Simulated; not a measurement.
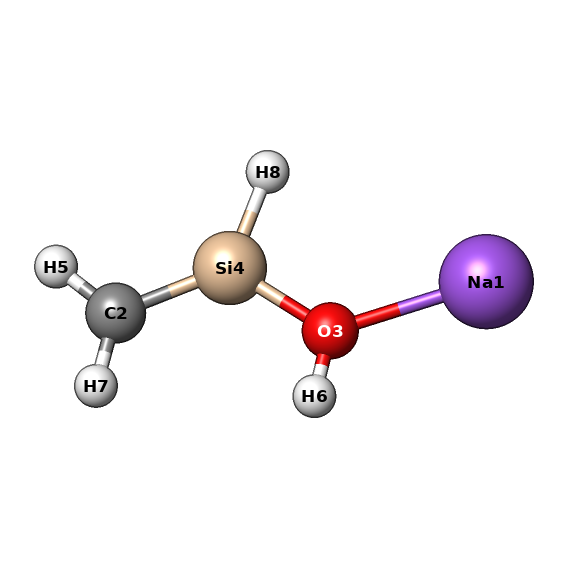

State: charge +1, singlet. Computed geometry: PBE0-D4/def2-TZVP optimisation. No frequency run is at hand to confirm it as a minimum.

List the bonds and their lengths.

```json
{"bond": "Na1–O3", "length (Å)": "2.238"}
{"bond": "C2–Si4", "length (Å)": "1.678"}
{"bond": "C2–H5", "length (Å)": "1.085"}
{"bond": "C2–H7", "length (Å)": "1.083"}
{"bond": "O3–Si4", "length (Å)": "1.689"}
{"bond": "O3–H6", "length (Å)": "0.965"}
{"bond": "Si4–H8", "length (Å)": "1.471"}
```

Time and hardware: the PBE0-D4/def2-TZVP run behind this (8 atoms in its input) needed 2 min of wall time on 2 threads of Intel Xeon Platinum 8488C. The host was shared with other jobs. The program was a development build.
